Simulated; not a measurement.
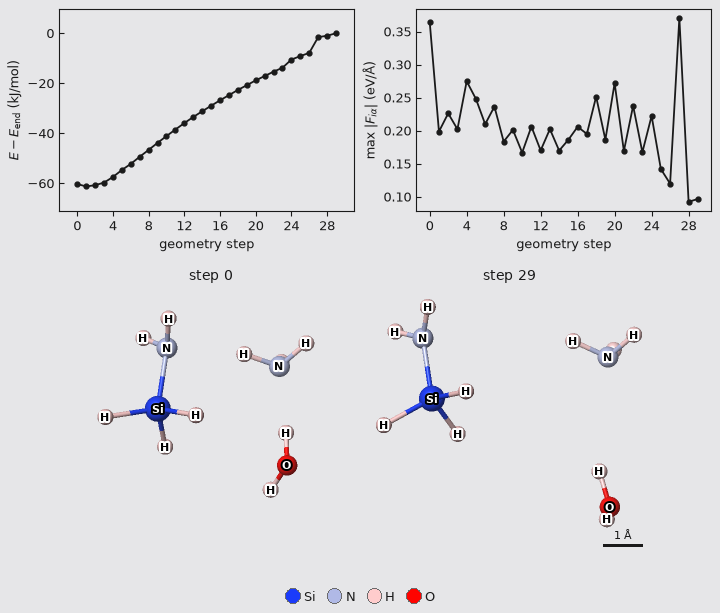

First and last geometry of a saddle-point search of SiN2H10O, with the history of the run. Style: ball-and-stick. Shown at a tilt.

These are results of RKS PBE0-D4/def2-SVP, not measurements.

Input file:
```yaml
crystal:
  periodic: [false, false, false]
  atoms:
    - {symbol: Si, position_ang: [1.485362, 0.904897, 0.643056]}
    - {symbol: N, position_ang: [1.148010, -0.716023, 1.186348]}
    - {symbol: H, position_ang: [1.567998, 0.867475, -0.837414]}
    - {symbol: H, position_ang: [0.382492, 1.769117, 1.116914]}
    - {symbol: H, position_ang: [2.777347, 1.454729, 1.152109]}
    - {symbol: H, position_ang: [-1.570246, 0.576370, -1.191086]}
    - {symbol: O, position_ang: [-1.559378, 1.528101, -1.422443]}
    - {symbol: H, position_ang: [-0.694545, -1.214658, 0.080716]}
    - {symbol: N, position_ang: [-1.514729, -1.196248, -0.524785]}
    - {symbol: H, position_ang: [1.820799, -1.426691, 0.934112]}
    - {symbol: H, position_ang: [0.921050, -0.817846, 2.165893]}
    - {symbol: H, position_ang: [-0.980922, 1.593020, -2.184039]}
    - {symbol: H, position_ang: [-1.449934, -1.972900, -1.170487]}
    - {symbol: H, position_ang: [-2.333205, -1.349341, 0.051206]}
basis:
  gaussian: {orbitals: def2-SVP}
hamiltonian: {xc: pbe0, dispersion: d4}
saddle:
  max_steps: 30
  mode_guess:
    - [-0.1317, 0.0703, -0.1603]
    - [-0.1892, -0.0509, -0.0890]
    - [0.1197, -0.0452, -0.0064]
    - [-0.0465, -0.0211, 0.0193]
    - [-0.0575, -0.0672, 0.0095]
    - [-0.3118, -0.6882, 0.2052]
    - [0.1746, 0.0803, 0.0367]
    - [0.2503, 0.1090, 0.1076]
    - [0.0886, 0.1092, 0.0278]
    - [-0.1312, 0.0023, -0.0787]
    - [-0.0238, 0.0738, -0.0473]
    - [0.1261, 0.1651, 0.0196]
    - [0.0856, 0.1449, -0.0230]
    - [0.0467, 0.1176, -0.0211]
```

Command:
```bash
dft run in.yaml --threads 8 --pin off --events-out ev --progress --plain --max-ram 19148MiB
```

Did the run converge, and what did it change?

Answer. The relaxation stopped without meeting its thresholds, so the last structure isn't shown to be converged. The input was poor on purpose: start at a minimum. Over 29 geometry steps the energy rises by 60.3 kJ/mol. Largest force component: 0.36 eV/Å at the start, 0.097 eV/Å at the end. The largest move after the best rigid fit is that of H12, 1.37 Å. Largest moves by element: H 1.37 Å, O 1.28 Å, N 1.17 Å, Si 0.75 Å. Among the contacts that change: H6–O7 0.980 → 0.965 Å, Si1–H4 1.479 → 1.493 Å, Si1–H3 1.483 → 1.496 Å, Si1–H5 1.494 → 1.502 Å. Bond angles that change, for instance: Si1–N2–H10 116.6° → 121.5°, N2–Si1–H3 107.4° → 111.2°, H8–N9–H13 108.3° → 105.1°. Among other motions, groups turn about Si1–N2 by about 20°. The run took 65 s on 8 threads of Arm Neoverse V1, on a shared host.
